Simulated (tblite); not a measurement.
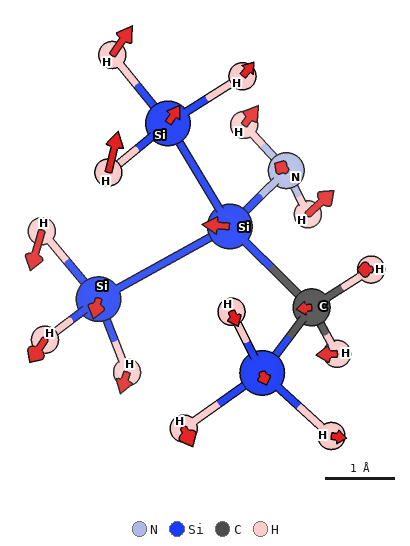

A relaxation of CH₁₃NSi₄. The starting structure is drawn; red arrows show the displacements, magnified 2 times. The two geometries are superimposed by the best rigid fit.

Style: ball-and-stick. Shown from a free direction.

Method: GFN2-xTB geometry optimisation, gas phase in tblite 0.8.0. 

**Which element moves most?**

Hydrogen: up to 0.36 Å, against 0.22 Å for silicon.

**What did the optimiser do to the structure, and how much energy did it gain?**

Over 64 geometry steps the energy falls by 0.396 eV. The atom that moves furthest after the best rigid fit is an H atom (0.36 Å). By element the largest moves are H 0.36 Å, Si 0.22 Å, N 0.14 Å, C 0.12 Å. Some distances before and after: C–Si 1.854 → 1.920 Å, C–Si 1.835 → 1.893 Å, Si–Si 2.355 → 2.323 Å, N–Si 1.713 → 1.744 Å. Bond angles that change, for instance: Si–Si–Si 102.0° → 116.1°, Si–N–H 111.2° → 119.3°, Si–N–H 111.5° → 119.3°.

Run time: the GFN2-xTB geometry optimisation behind this (19 atoms in its input) took 0.64 s (wall time) on one thread of Arm Neoverse V1, with a peak memory of 0.18 GiB. The host was shared, so the time is rough.
